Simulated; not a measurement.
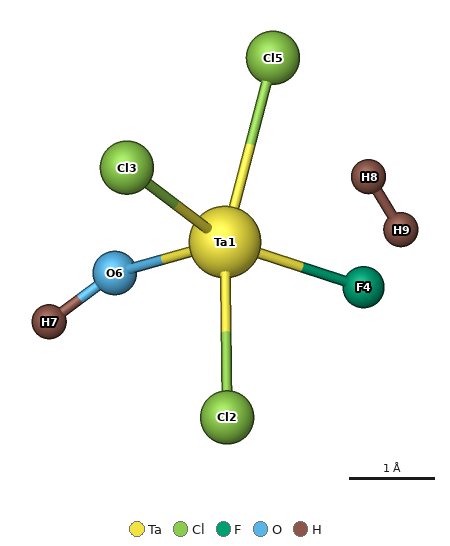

Figure 1. The input geometry (ball-and-stick view, seen at a tilt; atoms are numbered from 1 in the order of the input). Sticks mark near contacts.

## TaH₃Cl₃OF: molecular dynamics (part 1 of 3)

The run: molecular dynamics of TaH₃Cl₃OF. Method and program: RKS PBE-D4/def2-SVP.

It belongs to a series of runs on one base structure; here: dynamics from the highest image of the converged band. Figures and captions count atoms from 1; the log counts them from 0 in places.

Input file:
```yaml
crystal:
  periodic: [false, false, false]
  atoms:
    - { symbol: Ta, position_ang: [-0.082288, 0.003248, 0.267462] }
    - { symbol: Cl, position_ang: [1.994686, -1.106689, 0.359936] }
    - { symbol: Cl, position_ang: [-0.038261, 0.137836, 2.607785] }
    - { symbol: F, position_ang: [0.49359, 0.671184, -1.41115] }
    - { symbol: Cl, position_ang: [-1.689788, 1.713677, 0.243263] }
    - { symbol: O, position_ang: [-1.169862, -1.457423, -0.110908] }
    - { symbol: H, position_ang: [-1.166181, -2.418338, 0.04632] }
    - { symbol: H, position_ang: [1.241862, 2.137996, 0.996518] }
    - { symbol: H, position_ang: [1.681239, 1.95191, 0.389076] }
basis:
  gaussian: { orbitals: def2-SVP }
hamiltonian:
  xc: pbe
  dispersion: d4
md:
  timestep: 0.5
  n_steps: 200
  ensemble: nve
  temperature: 300.0
  initial_velocities: maxwell_boltzmann
  seed: 9399
```

Hardware: 4 threads of Arm Neoverse V2, 24 GiB of memory available, shared host.

Command:
```bash
dft run input.yaml --threads 4 --pin off --max-ram 5120MiB --backend cpu --events-out ev --progress --plain --runs-dir out
```

The program's output:
```
Engine: dft, aarch64-unknown-linux-gnu
Functional definition: PBE
  parameter kappa = 0.804
  parameter beta = 0.06672455060314922
  exchange = pbe_x(kappa = kappa, mu = beta*pi^2/3)
  correlation = pbe_c(beta = beta)
1354 factors; their error is unknown
mean field evaluation 1: about -43897.1173 eV, gradient 6.8e1 eV
mean field evaluation 2: about -43713.7265 eV, gradient 2.9e2 eV
mean field evaluation 4: about -43905.1498 eV, gradient 1.3e1 eV
mean field evaluation 8: about -43905.4882 eV, gradient 2.5e-1 eV
mean field evaluation 16: about -43905.4096 eV, gradient 9.2e-4 eV
mean field -43905.40955389 eV, -1613.4940409502 hartree, gradient 1.4e-5 eV, S^2 0.000000; 0 other end points of the search recorded, 0 dependent functions left out
the calculation of the forces begins
reference -43905.40962025 eV, -1613.4940433886 hartree; 42, 42 occupied and 87, 87 virtual orbitals, 1354 factors
md step     0: t =     0.00 fs  T =   300.0 K  F+E_penalty+E_count = -43905.68216541 eV  E_kin = 0.271446 eV  conserved = -43905.41071942 eV  (31 SCF iters)
these checks for a lower state are left out or cut short: starts, cluster_reference, orbital_swaps, neighbouring_geometries, increment
1354 factors; their error is unknown
mean field -43905.40862029 eV, -1613.4940066409 hartree, gradient 1.8e-5 eV, S^2 0.000000; 0 other end points of the search recorded, 0 dependent functions left out
the calculation of the forces begins
reference -43905.40868666 eV, -1613.4940090799 hartree; 42, 42 occupied and 87, 87 virtual orbitals, 1354 factors
md step     1: t =     0.50 fs  T =   298.8 K  F+E_penalty+E_count = -43905.68109244 eV  E_kin = 0.270398 eV  conserved = -43905.41069434 eV  (33 SCF iters, 3 dispersion substeps)
[... from here on the SCF iterations and repeated set-up lines of each step are left out, up to the last step ...]
md step     2: t =     1.00 fs  T =   296.2 K  F+E_penalty+E_count = -43905.67860617 eV  E_kin = 0.267977 eV  conserved = -43905.41062925 eV  (33 SCF iters, 3 dispersion substeps)
md step     3: t =     1.50 fs  T =   293.0 K  F+E_penalty+E_count = -43905.67570468 eV  E_kin = 0.265141 eV  conserved = -43905.41056416 eV  (34 SCF iters, 3 dispersion substeps)
md step     4: t =     2.00 fs  T =   290.5 K  F+E_penalty+E_count = -43905.67337769 eV  E_kin = 0.262834 eV  conserved = -43905.41054325 eV  (34 SCF iters, 3 dispersion substeps)
md step     5: t =     2.50 fs  T =   288.9 K  F+E_penalty+E_count = -43905.67194314 eV  E_kin = 0.261362 eV  conserved = -43905.41058069 eV  (33 SCF iters, 3 dispersion substeps)
md step     6: t =     3.00 fs  T =   287.6 K  F+E_penalty+E_count = -43905.67083537 eV  E_kin = 0.260186 eV  conserved = -43905.41064897 eV  (34 SCF iters, 3 dispersion substeps)
md step     7: t =     3.50 fs  T =   285.5 K  F+E_penalty+E_count = -43905.66901601 eV  E_kin = 0.258315 eV  conserved = -43905.41070136 eV  (33 SCF iters, 3 dispersion substeps)
md step     8: t =     4.00 fs  T =   281.8 K  F+E_penalty+E_count = -43905.66567867 eV  E_kin = 0.254972 eV  conserved = -43905.41070635 eV  (34 SCF iters, 3 dispersion substeps)
md step     9: t =     4.50 fs  T =   276.4 K  F+E_penalty+E_count = -43905.66073399 eV  E_kin = 0.250069 eV  conserved = -43905.41066466 eV  (34 SCF iters, 3 dispersion substeps)
md step    10: t =     5.00 fs  T =   269.9 K  F+E_penalty+E_count = -43905.65480709 eV  E_kin = 0.244205 eV  conserved = -43905.41060245 eV  (33 SCF iters, 3 dispersion substeps)
md step    11: t =     5.50 fs  T =   263.4 K  F+E_penalty+E_count = -43905.64884422 eV  E_kin = 0.238292 eV  conserved = -43905.41055194 eV  (33 SCF iters, 3 dispersion substeps)
md step    12: t =     6.00 fs  T =   257.6 K  F+E_penalty+E_count = -43905.64361665 eV  E_kin = 0.233080 eV  conserved = -43905.41053616 eV  (33 SCF iters, 3 dispersion substeps)
md step    13: t =     6.50 fs  T =   252.9 K  F+E_penalty+E_count = -43905.63936645 eV  E_kin = 0.228805 eV  conserved = -43905.41056123 eV  (34 SCF iters, 3 dispersion substeps)
md step    14: t =     7.00 fs  T =   248.8 K  F+E_penalty+E_count = -43905.63571356 eV  E_kin = 0.225099 eV  conserved = -43905.41061468 eV  (34 SCF iters, 3 dispersion substeps)
md step    15: t =     7.50 fs  T =   244.4 K  F+E_penalty+E_count = -43905.63184698 eV  E_kin = 0.221178 eV  conserved = -43905.41066886 eV  (33 SCF iters, 3 dispersion substeps)
md step    16: t =     8.00 fs  T =   239.0 K  F+E_penalty+E_count = -43905.62694922 eV  E_kin = 0.216258 eV  conserved = -43905.41069164 eV  (33 SCF iters, 3 dispersion substeps)
md step    17: t =     8.50 fs  T =   232.1 K  F+E_penalty+E_count = -43905.62068916 eV  E_kin = 0.210025 eV  conserved = -43905.41066406 eV  (33 SCF iters, 3 dispersion substeps)
md step    18: t =     9.00 fs  T =   224.3 K  F+E_penalty+E_count = -43905.61350532 eV  E_kin = 0.202908 eV  conserved = -43905.41059690 eV  (33 SCF iters, 3 dispersion substeps)
md step    19: t =     9.50 fs  T =   216.5 K  F+E_penalty+E_count = -43905.60643079 eV  E_kin = 0.195900 eV  conserved = -43905.41053034 eV  (33 SCF iters, 3 dispersion substeps)
md step    20: t =    10.00 fs  T =   210.0 K  F+E_penalty+E_count = -43905.60047995 eV  E_kin = 0.189971 eV  conserved = -43905.41050863 eV  (32 SCF iters, 3 dispersion substeps)
md step    21: t =    10.50 fs  T =   204.9 K  F+E_penalty+E_count = -43905.59598450 eV  E_kin = 0.185439 eV  conserved = -43905.41054572 eV  (33 SCF iters, 3 dispersion substeps)
md step    22: t =    11.00 fs  T =   200.9 K  F+E_penalty+E_count = -43905.59238319 eV  E_kin = 0.181769 eV  conserved = -43905.41061413 eV  (33 SCF iters, 3 dispersion substeps)
md step    23: t =    11.50 fs  T =   196.7 K  F+E_penalty+E_count = -43905.58863345 eV  E_kin = 0.177966 eV  conserved = -43905.41066711 eV  (33 SCF iters, 3 dispersion substeps)
md step    24: t =    12.00 fs  T =   191.5 K  F+E_penalty+E_count = -43905.58391658 eV  E_kin = 0.173243 eV  conserved = -43905.41067316 eV  (33 SCF iters, 3 dispersion substeps)
md step    25: t =    12.50 fs  T =   185.1 K  F+E_penalty+E_count = -43905.57812403 eV  E_kin = 0.167491 eV  conserved = -43905.41063301 eV  (33 SCF iters, 3 dispersion substeps)
md step    26: t =    13.00 fs  T =   178.3 K  F+E_penalty+E_count = -43905.57185702 eV  E_kin = 0.161285 eV  conserved = -43905.41057232 eV  (32 SCF iters, 3 dispersion substeps)
md step    27: t =    13.50 fs  T =   171.9 K  F+E_penalty+E_count = -43905.56603774 eV  E_kin = 0.155515 eV  conserved = -43905.41052321 eV  (33 SCF iters, 3 dispersion substeps)
md step    28: t =    14.00 fs  T =   166.8 K  F+E_penalty+E_count = -43905.56141519 eV  E_kin = 0.150906 eV  conserved = -43905.41050873 eV  (33 SCF iters, 3 dispersion substeps)
md step    29: t =    14.50 fs  T =   163.2 K  F+E_penalty+E_count = -43905.55821115 eV  E_kin = 0.147676 eV  conserved = -43905.41053505 eV  (33 SCF iters, 3 dispersion substeps)
md step    30: t =    15.00 fs  T =   160.7 K  F+E_penalty+E_count = -43905.55602547 eV  E_kin = 0.145435 eV  conserved = -43905.41059001 eV  (33 SCF iters, 3 dispersion substeps)
md step    31: t =    15.50 fs  T =   158.5 K  F+E_penalty+E_count = -43905.55402329 eV  E_kin = 0.143377 eV  conserved = -43905.41064602 eV  (34 SCF iters, 3 dispersion substeps)
md step    32: t =    16.00 fs  T =   155.5 K  F+E_penalty+E_count = -43905.55135542 eV  E_kin = 0.140684 eV  conserved = -43905.41067132 eV  (33 SCF iters, 3 dispersion substeps)
md step    33: t =    16.50 fs  T =   151.4 K  F+E_penalty+E_count = -43905.54764684 eV  E_kin = 0.137000 eV  conserved = -43905.41064702 eV  (33 SCF iters, 3 dispersion substeps)
md step    34: t =    17.00 fs  T =   146.7 K  F+E_penalty+E_count = -43905.54327933 eV  E_kin = 0.132695 eV  conserved = -43905.41058384 eV  (33 SCF iters, 3 dispersion substeps)
md step    35: t =    17.50 fs  T =   142.2 K  F+E_penalty+E_count = -43905.53922085 eV  E_kin = 0.128700 eV  conserved = -43905.41052119 eV  (33 SCF iters, 3 dispersion substeps)
md step    36: t =    18.00 fs  T =   139.2 K  F+E_penalty+E_count = -43905.53642244 eV  E_kin = 0.125920 eV  conserved = -43905.41050287 eV  (33 SCF iters, 3 dispersion substeps)
md step    37: t =    18.50 fs  T =   137.7 K  F+E_penalty+E_count = -43905.53516310 eV  E_kin = 0.124621 eV  conserved = -43905.41054241 eV  (33 SCF iters, 3 dispersion substeps)
md step    38: t =    19.00 fs  T =   137.3 K  F+E_penalty+E_count = -43905.53484382 eV  E_kin = 0.124231 eV  conserved = -43905.41061274 eV  (33 SCF iters, 3 dispersion substeps)
md step    39: t =    19.50 fs  T =   136.7 K  F+E_penalty+E_count = -43905.53439455 eV  E_kin = 0.123727 eV  conserved = -43905.41066775 eV  (33 SCF iters, 3 dispersion substeps)
md step    40: t =    20.00 fs  T =   135.2 K  F+E_penalty+E_count = -43905.53297112 eV  E_kin = 0.122295 eV  conserved = -43905.41067615 eV  (33 SCF iters, 3 dispersion substeps)
md step    41: t =    20.50 fs  T =   132.4 K  F+E_penalty+E_count = -43905.53043610 eV  E_kin = 0.119798 eV  conserved = -43905.41063855 eV  (33 SCF iters, 3 dispersion substeps)
md step    42: t =    21.00 fs  T =   129.1 K  F+E_penalty+E_count = -43905.52735826 eV  E_kin = 0.116778 eV  conserved = -43905.41058024 eV  (33 SCF iters, 3 dispersion substeps)
md step    43: t =    21.50 fs  T =   126.1 K  F+E_penalty+E_count = -43905.52462800 eV  E_kin = 0.114095 eV  conserved = -43905.41053299 eV  (33 SCF iters, 3 dispersion substeps)
md step    44: t =    22.00 fs  T =   124.3 K  F+E_penalty+E_count = -43905.52296868 eV  E_kin = 0.112449 eV  conserved = -43905.41051957 eV  (33 SCF iters, 3 dispersion substeps)
md step    45: t =    22.50 fs  T =   123.8 K  F+E_penalty+E_count = -43905.52258622 eV  E_kin = 0.112040 eV  conserved = -43905.41054628 eV  (33 SCF iters, 3 dispersion substeps)
md step    46: t =    23.00 fs  T =   124.3 K  F+E_penalty+E_count = -43905.52307245 eV  E_kin = 0.112471 eV  conserved = -43905.41060129 eV  (34 SCF iters, 3 dispersion substeps)
md step    47: t =    23.50 fs  T =   124.8 K  F+E_penalty+E_count = -43905.52358589 eV  E_kin = 0.112928 eV  conserved = -43905.41065788 eV  (33 SCF iters, 3 dispersion substeps)
md step    48: t =    24.00 fs  T =   124.4 K  F+E_penalty+E_count = -43905.52326259 eV  E_kin = 0.112578 eV  conserved = -43905.41068436 eV  (33 SCF iters, 3 dispersion substeps)
md step    49: t =    24.50 fs  T =   122.7 K  F+E_penalty+E_count = -43905.52170224 eV  E_kin = 0.111041 eV  conserved = -43905.41066145 eV  (32 SCF iters, 3 dispersion substeps)
md step    50: t =    25.00 fs  T =   120.1 K  F+E_penalty+E_count = -43905.51925823 eV  E_kin = 0.108659 eV  conserved = -43905.41059879 eV  (32 SCF iters, 3 dispersion substeps)
md step    51: t =    25.50 fs  T =   117.5 K  F+E_penalty+E_count = -43905.51688332 eV  E_kin = 0.106349 eV  conserved = -43905.41053472 eV  (33 SCF iters, 3 dispersion substeps)
md step    52: t =    26.00 fs  T =   116.1 K  F+E_penalty+E_count = -43905.51554166 eV  E_kin = 0.105028 eV  conserved = -43905.41051326 eV  (33 SCF iters, 3 dispersion substeps)
md step    53: t =    26.50 fs  T =   116.1 K  F+E_penalty+E_count = -43905.51555388 eV  E_kin = 0.105004 eV  conserved = -43905.41054945 eV  (33 SCF iters, 3 dispersion substeps)
md step    54: t =    27.00 fs  T =   116.9 K  F+E_penalty+E_count = -43905.51637456 eV  E_kin = 0.105758 eV  conserved = -43905.41061706 eV  (33 SCF iters, 3 dispersion substeps)
md step    55: t =    27.50 fs  T =   117.5 K  F+E_penalty+E_count = -43905.51698074 eV  E_kin = 0.106310 eV  conserved = -43905.41067034 eV  (33 SCF iters, 3 dispersion substeps)
md step    56: t =    28.00 fs  T =   117.0 K  F+E_penalty+E_count = -43905.51655956 eV  E_kin = 0.105882 eV  conserved = -43905.41067771 eV  (33 SCF iters, 3 dispersion substeps)
md step    57: t =    28.50 fs  T =   115.3 K  F+E_penalty+E_count = -43905.51499297 eV  E_kin = 0.104354 eV  conserved = -43905.41063911 eV  (33 SCF iters, 3 dispersion substeps)
md step    58: t =    29.00 fs  T =   113.0 K  F+E_penalty+E_count = -43905.51286712 eV  E_kin = 0.102288 eV  conserved = -43905.41057941 eV  (33 SCF iters, 3 dispersion substeps)
md step    59: t =    29.50 fs  T =   111.1 K  F+E_penalty+E_count = -43905.51109526 eV  E_kin = 0.100565 eV  conserved = -43905.41053024 eV  (32 SCF iters, 3 dispersion substeps)
md step    60: t =    30.00 fs  T =   110.4 K  F+E_penalty+E_count = -43905.51043085 eV  E_kin = 0.099916 eV  conserved = -43905.41051467 eV  (33 SCF iters, 3 dispersion substeps)
md step    61: t =    30.50 fs  T =   111.2 K  F+E_penalty+E_count = -43905.51111396 eV  E_kin = 0.100575 eV  conserved = -43905.41053930 eV  (33 SCF iters, 3 dispersion substeps)
md step    62: t =    31.00 fs  T =   112.9 K  F+E_penalty+E_count = -43905.51277051 eV  E_kin = 0.102178 eV  conserved = -43905.41059253 eV  (33 SCF iters, 3 dispersion substeps)
md step    63: t =    31.50 fs  T =   114.9 K  F+E_penalty+E_count = -43905.51458960 eV  E_kin = 0.103942 eV  conserved = -43905.41064773 eV  (33 SCF iters, 3 dispersion substeps)
md step    64: t =    32.00 fs  T =   116.1 K  F+E_penalty+E_count = -43905.51573332 eV  E_kin = 0.105060 eV  conserved = -43905.41067314 eV  (33 SCF iters, 3 dispersion substeps)
md step    65: t =    32.50 fs  T =   116.2 K  F+E_penalty+E_count = -43905.51582432 eV  E_kin = 0.105175 eV  conserved = -43905.41064917 eV  (32 SCF iters, 3 dispersion substeps)
md step    66: t =    33.00 fs  T =   115.7 K  F+E_penalty+E_count = -43905.51523997 eV  E_kin = 0.104655 eV  conserved = -43905.41058508 eV  (33 SCF iters, 3 dispersion substeps)
md step    67: t =    33.50 fs  T =   115.4 K  F+E_penalty+E_count = -43905.51496117 eV  E_kin = 0.104441 eV  conserved = -43905.41051986 eV  (33 SCF iters, 3 dispersion substeps)
md step    68: t =    34.00 fs  T =   116.6 K  F+E_penalty+E_count = -43905.51597838 eV  E_kin = 0.105481 eV  conserved = -43905.41049763 eV  (33 SCF iters, 3 dispersion substeps)
md step    69: t =    34.50 fs  T =   119.5 K  F+E_penalty+E_count = -43905.51862654 eV  E_kin = 0.108092 eV  conserved = -43905.41053425 eV  (32 SCF iters, 3 dispersion substeps)
md step    70: t =    35.00 fs  T =   123.5 K  F+E_penalty+E_count = -43905.52234999 eV  E_kin = 0.111746 eV  conserved = -43905.41060359 eV  (33 SCF iters, 3 dispersion substeps)
md step    71: t =    35.50 fs  T =   127.6 K  F+E_penalty+E_count = -43905.52609017 eV  E_kin = 0.115431 eV  conserved = -43905.41065967 eV  (33 SCF iters, 3 dispersion substeps)
md step    72: t =    36.00 fs  T =   130.8 K  F+E_penalty+E_count = -43905.52898325 eV  E_kin = 0.118313 eV  conserved = -43905.41066983 eV  (33 SCF iters, 3 dispersion substeps)
md step    73: t =    36.50 fs  T =   132.9 K  F+E_penalty+E_count = -43905.53086009 eV  E_kin = 0.120227 eV  conserved = -43905.41063355 eV  (33 SCF iters, 3 dispersion substeps)
md step    74: t =    37.00 fs  T =   134.5 K  F+E_penalty+E_count = -43905.53226415 eV  E_kin = 0.121688 eV  conserved = -43905.41057576 eV  (33 SCF iters, 3 dispersion substeps)
md step    75: t =    37.50 fs  T =   136.5 K  F+E_penalty+E_count = -43905.53407381 eV  E_kin = 0.123545 eV  conserved = -43905.41052854 eV  (33 SCF iters, 3 dispersion substeps)
md step    76: t =    38.00 fs  T =   139.8 K  F+E_penalty+E_count = -43905.53700906 eV  E_kin = 0.126494 eV  conserved = -43905.41051525 eV  (33 SCF iters, 3 dispersion substeps)
md step    77: t =    38.50 fs  T =   144.5 K  F+E_penalty+E_count = -43905.54127219 eV  E_kin = 0.130730 eV  conserved = -43905.41054261 eV  (33 SCF iters, 3 dispersion substeps)
md step    78: t =    39.00 fs  T =   150.1 K  F+E_penalty+E_count = -43905.54644496 eV  E_kin = 0.135846 eV  conserved = -43905.41059880 eV  (33 SCF iters, 3 dispersion substeps)
md step    79: t =    39.50 fs  T =   155.8 K  F+E_penalty+E_count = -43905.55166740 eV  E_kin = 0.141010 eV  conserved = -43905.41065728 eV  (33 SCF iters, 3 dispersion substeps)
md step    80: t =    40.00 fs  T =   160.7 K  F+E_penalty+E_count = -43905.55604851 eV  E_kin = 0.145362 eV  conserved = -43905.41068605 eV  (33 SCF iters, 3 dispersion substeps)
md step    81: t =    40.50 fs  T =   164.1 K  F+E_penalty+E_count = -43905.55915522 eV  E_kin = 0.148490 eV  conserved = -43905.41066545 eV  (32 SCF iters, 3 dispersion substeps)
md step    82: t =    41.00 fs  T =   166.6 K  F+E_penalty+E_count = -43905.56130682 eV  E_kin = 0.150702 eV  conserved = -43905.41060477 eV  (33 SCF iters, 3 dispersion substeps)
md step    83: t =    41.50 fs  T =   169.0 K  F+E_penalty+E_count = -43905.56342456 eV  E_kin = 0.152882 eV  conserved = -43905.41054288 eV  (33 SCF iters, 3 dispersion substeps)
md step    84: t =    42.00 fs  T =   172.3 K  F+E_penalty+E_count = -43905.56644006 eV  E_kin = 0.155916 eV  conserved = -43905.41052375 eV  (33 SCF iters, 3 dispersion substeps)
md step    85: t =    42.50 fs  T =   176.9 K  F+E_penalty+E_count = -43905.57063453 eV  E_kin = 0.160071 eV  conserved = -43905.41056344 eV  (32 SCF iters, 3 dispersion substeps)
md step    86: t =    43.00 fs  T =   182.1 K  F+E_penalty+E_count = -43905.57540739 eV  E_kin = 0.164772 eV  conserved = -43905.41063523 eV  (32 SCF iters, 3 dispersion substeps)
md step    87: t =    43.50 fs  T =   186.8 K  F+E_penalty+E_count = -43905.57966952 eV  E_kin = 0.168976 eV  conserved = -43905.41069305 eV  (32 SCF iters, 3 dispersion substeps)
md step    88: t =    44.00 fs  T =   189.9 K  F+E_penalty+E_count = -43905.58254279 eV  E_kin = 0.171839 eV  conserved = -43905.41070387 eV  (33 SCF iters, 3 dispersion substeps)
md step    89: t =    44.50 fs  T =   191.4 K  F+E_penalty+E_count = -43905.58386132 eV  E_kin = 0.173194 eV  conserved = -43905.41066718 eV  (33 SCF iters, 3 dispersion substeps)
md step    90: t =    45.00 fs  T =   191.8 K  F+E_penalty+E_count = -43905.58418746 eV  E_kin = 0.173579 eV  conserved = -43905.41060799 eV  (32 SCF iters, 3 dispersion substeps)
md step    91: t =    45.50 fs  T =   192.2 K  F+E_penalty+E_count = -43905.58443072 eV  E_kin = 0.173872 eV  conserved = -43905.41055854 eV  (33 SCF iters, 3 dispersion substeps)
md step    92: t =    46.00 fs  T =   193.2 K  F+E_penalty+E_count = -43905.58535064 eV  E_kin = 0.174808 eV  conserved = -43905.41054253 eV  (32 SCF iters, 3 dispersion substeps)
md step    93: t =    46.50 fs  T =   195.2 K  F+E_penalty+E_count = -43905.58719288 eV  E_kin = 0.176626 eV  conserved = -43905.41056701 eV  (33 SCF iters, 3 dispersion substeps)
md step    94: t =    47.00 fs  T =   197.8 K  F+E_penalty+E_count = -43905.58958069 eV  E_kin = 0.178960 eV  conserved = -43905.41062065 eV  (33 SCF iters, 3 dispersion substeps)
md step    95: t =    47.50 fs  T =   200.1 K  F+E_penalty+E_count = -43905.59168679 eV  E_kin = 0.181010 eV  conserved = -43905.41067696 eV  (32 SCF iters, 3 dispersion substeps)
md step    96: t =    48.00 fs  T =   201.1 K  F+E_penalty+E_count = -43905.59264094 eV  E_kin = 0.181937 eV  conserved = -43905.41070386 eV  (33 SCF iters, 3 dispersion substeps)
md step    97: t =    48.50 fs  T =   200.4 K  F+E_penalty+E_count = -43905.59202217 eV  E_kin = 0.181341 eV  conserved = -43905.41068113 eV  (32 SCF iters, 3 dispersion substeps)
md step    98: t =    49.00 fs  T =   198.4 K  F+E_penalty+E_count = -43905.59016452 eV  E_kin = 0.179547 eV  conserved = -43905.41061744 eV  (33 SCF iters, 3 dispersion substeps)
md step    99: t =    49.50 fs  T =   196.1 K  F+E_penalty+E_count = -43905.58802037 eV  E_kin = 0.177469 eV  conserved = -43905.41055142 eV  (32 SCF iters, 3 dispersion substeps)
md step   100: t =    50.00 fs  T =   194.6 K  F+E_penalty+E_count = -43905.58657687 eV  E_kin = 0.176049 eV  conserved = -43905.41052742 eV  (33 SCF iters, 3 dispersion substeps)
md step   101: t =    50.50 fs  T =   194.1 K  F+E_penalty+E_count = -43905.58619182 eV  E_kin = 0.175630 eV  conserved = -43905.41056206 eV  (33 SCF iters, 3 dispersion substeps)
```

Timing: the PBE-D4/def2-SVP dynamics run behind this (9 atoms in its input) took 5.9 min of wall time on 4 threads of Arm Neoverse V2. The machine was shared, so the time is rough. The program was a development build.
